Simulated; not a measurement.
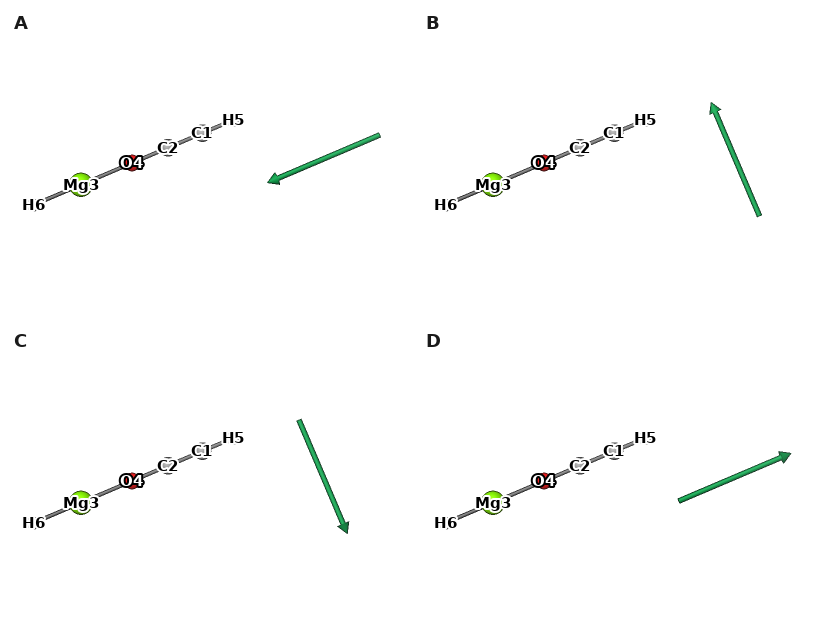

The same molecule four times, each with an arrow. Computed geometry: PBE0-D4/def2-TZVP optimisation. No frequency run is at hand to confirm it as a minimum. Properties computed with RKS PBE0-D4/def2-TZVP.

Which arrow points along the dipole moment, from the negative to the positive end?

Answer. A. The dipole moment is 2.74 D; it points from the side of H5 to the side of H6 (the outermost atoms at the two ends).

Run time: the PBE0-D4/def2-TZVP run behind this (6 atoms in its input) took 22 s (wall time) on 2 threads of Arm Neoverse N1. The host was shared with other jobs. The program was a development build.
